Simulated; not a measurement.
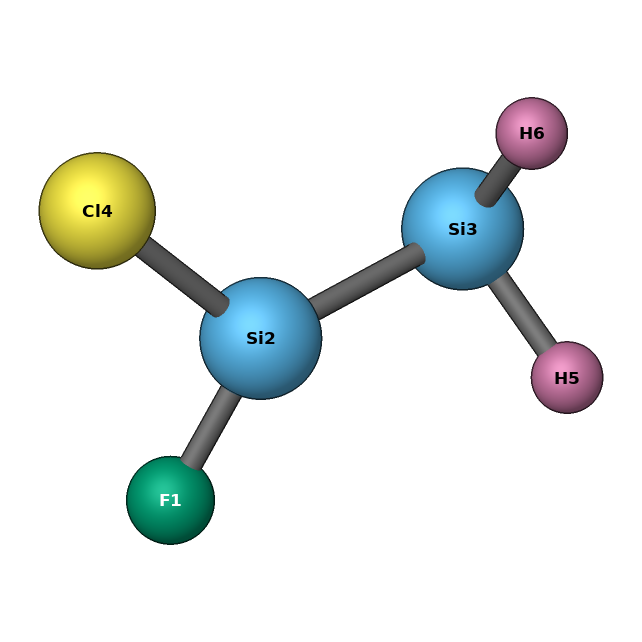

The questions are on Mulliken charges. Computed geometry: PBE0-D4/def2-TZVP optimisation. No frequency run is at hand to confirm it as a minimum. Properties computed with RKS PBE0-D4/def2-TZVP.

> Which atom carries the highest charge (most positive or least negative)?

Si2 (0.60 e).

> And the lowest?

F1 (−0.26 e).

List the Mulliken charges.

| atom | value (e) |
| --- | --- |
| F1 | −0.26 |
| Si2 | 0.60 |
| Si3 | −0.20 |
| Cl4 | −0.16 |
| H5 | 0.02 |
| H6 | 0.02 |

Mulliken values depend strongly on the basis set and can even reverse the polarity of a bond.

Run time: the PBE0-D4/def2-TZVP run behind this (6 atoms in its input) took 29 s (wall time) on 2 threads of Arm Neoverse V1. The host was shared, so the time is rough. The program was a development build.
